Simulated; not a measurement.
Run report: AsH, geometry relaxation

- system: AsH
- method: RKS PBE-D4/def2-TZVPP

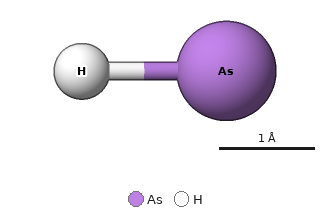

*The starting structure (ball-and-stick view, seen on its broad side).*

The input
```yaml
crystal:
  periodic: [false, false, false]
  atoms:
    - { symbol: As, position_ang: [0.0, 0.0, -0.00706784] }
    - { symbol: H, position_ang: [0.0, 0.0, 1.52226784] }
basis:
  gaussian: { orbitals: def2-TZVPP }
hamiltonian:
  xc: pbe
  dispersion: d4
relax:
  f_tol: 0.002
  max_steps: 150
```

Command:
```bash
dft run input.yaml --threads 1 --pin off --max-ram 2560MiB --backend cpu --events-out ev --progress --plain --runs-dir out
```

Output
```
The last accepted step is kept in [file] (removed where the run ends without a failure and the disk answers)
Engine: dft, aarch64-unknown-linux-gnu
Functional definition: PBE
  parameter kappa = 0.804
  parameter beta = 0.06672455060314922
  exchange = pbe_x(kappa = kappa, mu = beta*pi^2/3)
  correlation = pbe_c(beta = beta)
432 factors; their error is unknown
mean field evaluation 1: about -60844.9521 eV, gradient 1.6e1 eV
mean field evaluation 2: about -60844.7799 eV, gradient 1.8e1 eV
mean field evaluation 4: about -60845.2352 eV, gradient 7.7e0 eV
mean field evaluation 8: about -60845.3350 eV, gradient 4.7e0 eV
mean field evaluation 16: about -60844.9521 eV, gradient 1.6e1 eV
mean field evaluation 32: about -60845.2232 eV, gradient 8.1e0 eV
mean field -60845.39503913 eV, -2236.0270251980 hartree, gradient 9.0e-6 eV, S^2 0.000000; 2 other end points of the search recorded, 0 dependent functions left out
the calculation of the forces begins
reference -60845.39506150 eV, -2236.0270260199 hartree; 17, 17 occupied and 45, 45 virtual orbitals, 432 factors
relax step   1: F+E_penalty+E_count = -60845.40349351 eV  Δ(F+E_penalty+E_count) = +0.000e0 eV  max|allowed force component| = 2.421e-1 eV/Å  Δτ_max = 0.0000 Å  (88 SCF iters, accepted)
these checks for a lower state are left out or cut short: starts, cluster_reference, orbital_swaps, neighbouring_geometries, increment
432 factors; their error is unknown
mean field -60845.39671260 eV, -2236.0270866968 hartree, gradient 6.2e-6 eV, S^2 0.000000; 0 other end points of the search recorded, 0 dependent functions left out
the calculation of the forces begins
reference -60845.39673498 eV, -2236.0270875192 hartree; 17, 17 occupied and 45, 45 virtual orbitals, 432 factors
relax step   2: F+E_penalty+E_count = -60845.40517174 eV  Δ(F+E_penalty+E_count) = -1.678e-3 eV  max|allowed force component| = 4.087e-2 eV/Å  Δτ_max = 0.0060 Å  (30 SCF iters, accepted)
these checks for a lower state are left out or cut short: starts, cluster_reference, orbital_swaps, neighbouring_geometries, increment
432 factors; their error is unknown
mean field -60845.39676273 eV, -2236.0270885393 hartree, gradient 6.3e-6 eV, S^2 0.000000; 0 other end points of the search recorded, 0 dependent functions left out
the calculation of the forces begins
reference -60845.39678511 eV, -2236.0270893617 hartree; 17, 17 occupied and 45, 45 virtual orbitals, 432 factors
relax step   3: F+E_penalty+E_count = -60845.40522285 eV  Δ(F+E_penalty+E_count) = -5.111e-5 eV  max|allowed force component| = 2.667e-4 eV/Å  Δτ_max = 0.0012 Å  (31 SCF iters, accepted)
432 factors; their error is unknown
mean field evaluation 64: about -60845.4013 eV, gradient 1.2e-3 eV
```

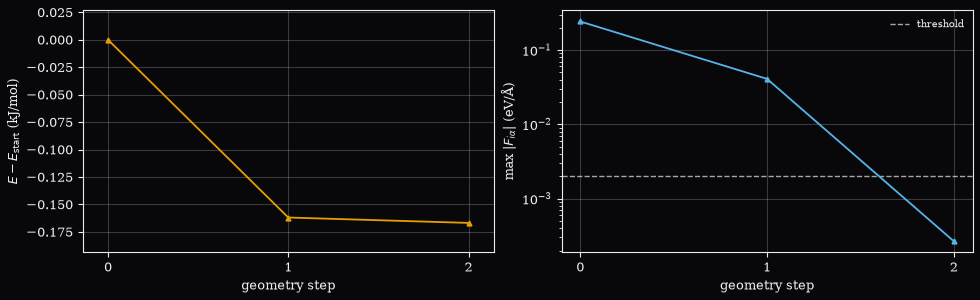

*Progress of the relaxation, step by step (the first geometry is step 0 here and step 1 in the log).*

The largest moves after the best rigid fit, 0.007 Å, are those of As1 and H2. By element the largest moves are As 0.007 Å, H 0.007 Å. Distances before and after: As1–H2 1.529 → 1.544 Å. The energy falls by 0.17 kJ/mol in 2 geometry steps. The largest force component goes from 0.24 to 0.00027 eV/Å. (Atoms are counted from 1 in the order of the input.)

```
mean field -60845.39676273 eV, -2236.0270885393 hartree, gradient 3.4e-5 eV, S^2 0.000000; 2 other end points of the search recorded, 0 dependent functions left out
the calculation of the forces begins
reference -60845.39678511 eV, -2236.0270893617 hartree; 17, 17 occupied and 45, 45 virtual orbitals, 432 factors
Total energy: -60845.40524523 eV, -2236.0274002652 hartree
Atom 0 at    -0.000000    -0.000000    -0.014282 Å, force     0.000000    -0.000000    -0.000267 eV/Å
Atom 1 at     0.000000     0.000000     1.529482 Å, force    -0.000000     0.000000     0.000267 eV/Å
Dipole moment:    -0.000000    -0.000000     0.035377 e Å
```

Trajectory as extended XYZ (Å, eV, eV/Å), 3 frames, from step=1 to step=3
```
2
Properties=species:S:1:pos:R:3:forces:R:3 step=1 energy=-60845.40349
As    0.0000    0.0000   -0.0071    0.0000   0.0000  -0.2421
H     0.0000    0.0000    1.5223    0.0000   0.0000   0.2421
2
Properties=species:S:1:pos:R:3:forces:R:3 step=2 energy=-60845.40517
As    0.0000    0.0000   -0.0130    0.0000   0.0000  -0.0409
H     0.0000    0.0000    1.5282    0.0000   0.0000   0.0409
2
Properties=species:S:1:pos:R:3:forces:R:3 step=3 energy=-60845.40522
As    0.0000    0.0000   -0.0143    0.0000   0.0000  -0.0003
H     0.0000    0.0000    1.5295    0.0000   0.0000   0.0003
```

Key numbers

```tsv
quantity	value
outcome	converged
total energy	−60845.4052 eV
mean-field energy	−60845.3968 eV
SCF solution under orbital rotations	stable
largest force (length of the vector) at the end	under 0.001 eV/Å
hardware	1 thread of Arm Neoverse V1, 112 GiB of memory available, shared host
wall time	3.8 s
peak memory	0.091 GiB
```
